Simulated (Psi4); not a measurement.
## CH₅Ge: geometry relaxation (part 1 of 2)

- system: CH₅Ge, multiplicity 2, SMILES [CH3][GeH2]
- method: SVWN-RPA/cc-pVDZ, UKS (Psi4 1.11)

The atoms were displaced at random from an optimised geometry.

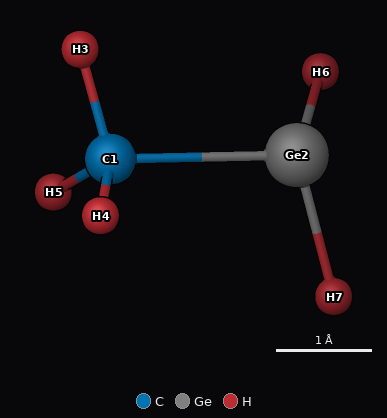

Figure 1. The input geometry (ball-and-stick view, seen at a tilt; atoms are numbered from 1 in the order of the input). Sticks mark near contacts.

## Input (ch5ge_ase.py)
```python
import numpy as np
from ase.calculators.psi4 import Psi4
from ase import Atoms
from ase.optimize import FIRE

atoms = Atoms(['C', 'Ge', 'H', 'H', 'H', 'H', 'H'], positions=[
    [-0.182187, -0.831486, -0.243117],
    [0.396772, 0.904363, 0.648197],
    [-1.231142, -1.149465, 0.283178],
    [0.543163, -1.505027, -0.137555],
    [-0.415181, -0.609904, -1.324734],
    [-0.633890, 1.961670, 0.549495],
    [1.713888, 1.356411, -0.092916],
])
calc = Psi4(atoms=atoms, method='svwn', basis='cc-pVDZ', memory='1600MB', num_threads=1, charge=0, multiplicity=2, label='ch5ge', reference='uks')
calc.psi4.set_options({'df_basis_scf': 'def2-universal-jkfit'})
atoms.calc = calc

opt = FIRE(atoms)
done = opt.run(fmax=0.05, steps=60)
print('converged:', done)
for s, p in zip(atoms.symbols, atoms.positions):
    print(f'{s:2s} {p[0]:12.6f} {p[1]:12.6f} {p[2]:12.6f}')
```

Run on 1 thread of Intel Xeon (Granite Rapids), 64 GiB of memory available, shared host.

Command:
```bash
python ch5ge_ase.py
```

## The program's output
```
gradient() will perform analytic gradient computation.

   => Loading Basis Set <=

    Name: CC-PVDZ
    Role: ORBITAL
    Keyword: BASIS

         ---------------------------------------------------------
                                   SCF
                              UKS Reference
                        1 Threads,   1525 MiB Core
         ---------------------------------------------------------

  ==> Geometry <==

    Molecular point group: c1
    Full point group: C1

    Geometry (in Angstrom), charge = 0, multiplicity = 2:

       Center              X                  Y                   Z               Mass
    ------------   -----------------  -----------------  -----------------  -----------------
         C           -0.521198683932    -1.380452818477    -0.676769343947    12.000000000000
         GE           0.104764519615     0.264425401228     0.150296654730    73.921177761000
         H           -1.454473703180    -1.734876019701    -0.198743781578     1.007825032230
         H            0.249356857719    -2.169276356112    -0.580372706257     1.007825032230
         H           -0.720659100528    -1.196412537750    -1.753689852269     1.007825032230
         H           -0.963762141514     1.391452782945     0.100459071364     1.007825032230
         H            1.411173864879     0.751055750169    -0.533319893956     1.007825032230

  Running in c1 symmetry.

  Rotational constants: A =      2.26535  B =      0.30337  C =      0.29121 [cm^-1]
  Rotational constants: A =  67913.61263  B =   9094.88353  C =   8730.21592 [MHz]
  Nuclear repulsion =  106.818280721738844

  Charge       = 0
  Multiplicity = 2
  Electrons    = 43
  Nalpha       = 22
  Nbeta        = 21

  ==> Algorithm <==

  SCF Algorithm Type is DF.
  DIIS enabled.
  MOM disabled.
  Fractional occupation disabled.
  Guess Type is SAD.
  Energy threshold   = 1.00e-08
  Density threshold  = 1.00e-08
  Integral threshold = 1.00e-12

  ==> Primary Basis <==

  Basis Set: CC-PVDZ
    Blend: CC-PVDZ
    Number of shells: 32
    Number of basis functions: 66
    Number of Cartesian functions: 69
    Spherical Harmonics?: true
    Max angular momentum: 2

  ==> DFT Potential <==

   => LibXC <=

    Version 7.1.2

   => Composite Functional: SVWN <=

    Slater exchange
    Vosko, Wilk & Nusair (VWN5_RPA)

    Deriv               =              1
    GGA                 =          FALSE
    Meta                =          FALSE

    Exchange Hybrid     =          FALSE
    MP2 Hybrid          =          FALSE

   => Exchange Functionals <=

    1.0000         XC_LDA_X

   => Correlation Functionals <=

    1.0000   XC_LDA_C_VWN_RPA

   => LibXC Density Thresholds  <==

    XC_LDA_C_VWN_RPA:  1.00E-15
    XC_LDA_X:  1.00E-15

   => Molecular Quadrature <=

    Radial Scheme          =       TREUTLER
    Pruning Scheme         =           NONE
    Nuclear Scheme         =       TREUTLER

    Blocking Scheme        =         OCTREE
    BS radius alpha        =              1
    Pruning alpha          =              1
    Radial Points          =             75
    Spherical Points       =            302
    Total Points           =         151894
    Total Blocks           =           1175
    Max Points             =            256
    Max Functions          =             66
    Weights Tolerance      =       1.00E-15

   => Loading Basis Set <=

    Name: DEF2-UNIVERSAL-JKFIT
    Role: JKFIT
    Keyword: DF_BASIS_SCF

  ==> Integral Setup <==

  DFHelper Memory: AOs need 0.016 GiB; user supplied 1.048 GiB.
  SCF_SUBTYPE=INCORE selected. In-core MEM_DF algorithm will be used.
  Using in-core AOs.

  ==> MemDFJK: Density-Fitted J/K Matrices <==

    J tasked:                   Yes
    K tasked:                    No
    wK tasked:                   No
    Memory [MiB]:              1073
    Algorithm:                 Core
    Schwarz Cutoff:           1E-12
    Mask sparsity (%):       0.0000
    Fitting Condition:        1E-10

   => Auxiliary Basis Set <=

  Basis Set: DEF2-UNIVERSAL-JKFIT
    Blend: DEF2-UNIVERSAL-JKFIT
    Number of shells: 115
    Number of basis functions: 431
    Number of Cartesian functions: 560
    Spherical Harmonics?: true
    Max angular momentum: 5

  Cached 100.0% of DFT collocation blocks in 0.069 [GiB].

  Minimum eigenvalue in the overlap matrix is 1.3255791490E-02.
  Reciprocal condition number of the overlap matrix is 2.6843287241E-03.
    Using symmetric orthogonalization.

  ==> Pre-Iterations <==

  SCF Guess: Superposition of Atomic Densities via on-the-fly atomic UHF (no occupation information).

   -------------------------
    Irrep   Nso     Nmo
   -------------------------
     A         66      66
   -------------------------
    Total      66      66
   -------------------------

  ==> Iterations <==

                           Total Energy        Delta E     RMS |[F,P]|

   @DF-UKS iter SAD: -2111.84187760746727   -2.11184e+03   0.00000e+00
   @DF-UKS iter   1: -2114.46747859534617   -2.62560e+00   1.89136e-02 DIIS/ADIIS
   @DF-UKS iter   2: -2113.89927378541688    5.68205e-01   2.79702e-02 DIIS/ADIIS
   @DF-UKS iter   3: -2115.33217378261634   -1.43290e+00   2.25246e-03 DIIS/ADIIS
   @DF-UKS iter   4: -2115.32596924427116    6.20454e-03   2.74760e-03 DIIS/ADIIS
   @DF-UKS iter   5: -2115.34520751430955   -1.92383e-02   1.11135e-04 DIIS/ADIIS
   @DF-UKS iter   6: -2115.34524451126890   -3.69970e-05   2.64776e-05 DIIS
   @DF-UKS iter   7: -2115.34524650784124   -1.99657e-06   4.53344e-06 DIIS
   @DF-UKS iter   8: -2115.34524657902739   -7.11862e-08   6.75507e-07 DIIS
   @DF-UKS iter   9: -2115.34524658072678   -1.69939e-09   1.62847e-07 DIIS
   @DF-UKS iter  10: -2115.34524658081682   -9.00400e-11   6.44531e-08 DIIS
   @DF-UKS iter  11: -2115.34524658083274   -1.59162e-11   1.33959e-08 DIIS
   @DF-UKS iter  12: -2115.34524658083365   -9.09495e-13   2.35305e-09 DIIS
  Energy and wave function converged.

  ==> Post-Iterations <==

   Electrons on quadrature grid:
      Nalpha   =   21.9999957488 ; deviation = -4.251e-06
      Nbeta    =   21.0000003415 ; deviation = 3.415e-07
      Ntotal   =   42.9999960904 ; deviation = -3.910e-06

   @Spin Contamination Metric:   7.465264192E-04
   @S^2 Expected:                7.500000000E-01
   @S^2 Observed:                7.507465264E-01
   @S   Expected:                5.000000000E-01
   @S   Observed:                5.000000000E-01

    Orbital Energies [Eh]
    ---------------------

    Alpha Occupied:

       1A   -396.357075     2A    -49.130353     3A    -43.802791
       4A    -43.801135     5A    -43.801023     6A     -9.805787
       7A     -5.969652     8A     -4.205537     9A     -4.201714
      10A     -4.201376    11A     -1.124764    12A     -1.124379
      13A     -1.124197    14A     -1.121371    15A     -1.121282
      16A     -0.650046    17A     -0.492749    18A     -0.384890
      19A     -0.383054    20A     -0.310312    21A     -0.307148
      22A     -0.187998

    Alpha Virtual:

      23A     -0.003171    24A      0.009248    25A      0.025463
      26A      0.064220    27A      0.078007    28A      0.078762
      29A      0.220690    30A      0.225752    31A      0.250058
      32A      0.267436    33A      0.297107    34A      0.298220
      35A      0.408967    36A      0.419429    37A      0.456465
      38A      0.491123    39A      0.497790    40A      0.500947
      41A      0.565262    42A      0.575355    43A      0.638233
      44A      0.768653    45A      0.779157    46A      0.961652
      47A      0.980001    48A      1.048726    49A      1.238179
      50A      1.316455    51A      1.356697    52A      1.382187
      53A      1.462988    54A      1.500119    55A      1.532778
      56A      1.543173    57A      1.634585    58A      1.644408
      59A      1.731225    60A      1.834859    61A      1.843045
      62A      2.015173    63A      2.025807    64A      2.291815
      65A      2.314016    66A      2.321813

    Beta Occupied:

       1A   -396.355971     2A    -49.129691     3A    -43.801227
       4A    -43.800534     5A    -43.800411     6A     -9.805079
       7A     -5.968153     8A     -4.202507     9A     -4.200617
      10A     -4.200275    11A     -1.121314    12A     -1.121027
      13A     -1.120155    14A     -1.119094    15A     -1.118940
      16A     -0.646528    17A     -0.479735    18A     -0.382991
      19A     -0.379000    20A     -0.302900    21A     -0.300736

    Beta Virtual:

      22A     -0.149008    23A      0.005402    24A      0.017793
      25A      0.039637    26A      0.070394    27A      0.080502
      28A      0.081273    29A      0.232426    30A      0.239389
      31A      0.266969    32A      0.284460    33A      0.312256
      34A      0.313607    35A      0.419994    36A      0.430948
      37A      0.468471    38A      0.502079    39A      0.505876
      40A      0.513005    41A      0.566798    42A      0.581011
      43A      0.642273    44A      0.779638    45A      0.789153
      46A      0.965900    47A      0.987455    48A      1.052137
      49A      1.246172    50A      1.318011    51A      1.365126
      52A      1.388856    53A      1.469442    54A      1.503821
      55A      1.535910    56A      1.544758    57A      1.639582
      58A      1.649725    59A      1.738479    60A      1.837469
      61A      1.850795    62A      2.016768    63A      2.028592
      64A      2.294507    65A      2.316625    66A      2.323009

    Final Occupation by Irrep:
              A
    DOCC [    21 ]
    SOCC [     1 ]
    NA   [    22 ]
    NB   [    21 ]

  @DF-UKS Final Energy: -2115.34524658083365

   => Energetics <=

    Nuclear Repulsion Energy =            106.8182807217388444
    One-Electron Energy =               -3160.6200216382567305
    Two-Electron Energy =                1021.9540685264266813
    DFT Exchange-Correlation Energy =     -83.4975741907426254
    Empirical Dispersion Energy =           0.0000000000000000
    VV10 Nonlocal Energy =                  0.0000000000000000
    Total Energy =                      -2115.3452465808336456

  UHF NO Occupations:
  HONO-2 :   20  A 1.9998892
  HONO-1 :   21  A 1.9998468
  HONO-0 :   22  A 1.0000000
  LUNO+0 :   23  A 0.0001532
  LUNO+1 :   24  A 0.0001108
  LUNO+2 :   25  A 0.0000882
  LUNO+3 :   26  A 0.0000108

Computation Completed

Properties will be evaluated at   0.000000,   0.000000,   0.000000 [a0]

Properties computed using the SCF density matrix

 Multipole Moments:

 ------------------------------------------------------------------------------------
     Multipole            Electronic (a.u.)      Nuclear  (a.u.)        Total (a.u.)
 ------------------------------------------------------------------------------------

 L = 1.  Multiply by 2.5417464519 to convert [e a0] to [Debye]
 Dipole X            :          2.2343092           -2.3680001           -0.1336909
 Dipole Y            :          4.9441468           -5.2518521           -0.3077053
 Dipole Z            :          3.9913475           -4.1891265           -0.1977790
 Magnitude           :                                                    0.3894514

 ------------------------------------------------------------------------------------

	total time  =          4 seconds =       0.07 minutes

         ------------------------------------------------------------
                                   SCF GRAD
         ------------------------------------------------------------

  ==> Geometry <==

    Molecular point group: c1
    Full point group: C1

    Geometry (in Angstrom), charge = 0, multiplicity = 2:
```

Timing: the Psi4 run behind this (7 atoms in its input) took 3.2 min of wall time on one thread of Intel Xeon 6975P-C (Granite Rapids). The machine was shared, so the time is rough.
